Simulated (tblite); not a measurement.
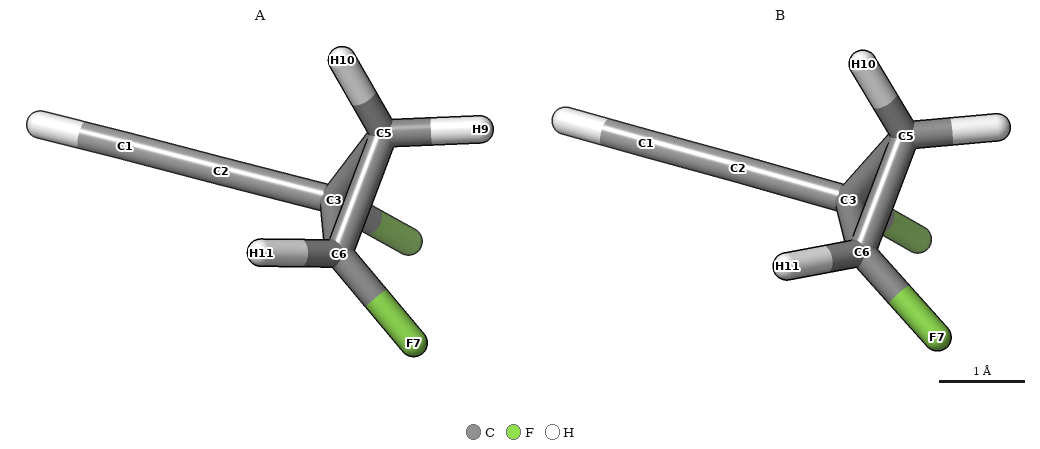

Two geometries of C₅H₄F₂, drawn at one scale. One is the start of a relaxation, the other its converged end. The picture is a stick view, seen at a tilt.

Method: tblite 0.8.0, GFN2-xTB geometry optimisation, gas phase. 

> Which of the two is the end point?

Structure B is the relaxed one. The atom that moves furthest after the best rigid fit is an H atom (0.18 Å). Largest moves by element: H 0.18 Å, F 0.15 Å, C 0.08 Å. Near-neighbour distances that change, for instance: C–H 1.131 → 1.080 Å, C–C 1.536 → 1.497 Å, C–C 1.234 → 1.198 Å, C–H 1.110 → 1.084 Å. Bond angles that change, for instance: F–C–H 120.4° → 110.8°, C–C–H 111.8° → 121.4°, C–C–F 113.2° → 119.0°. After 35 geometry steps the energy has fallen by 8.59 kcal/mol. The run took 0.23 s on 1 thread of Arm Neoverse N1, on a shared host.
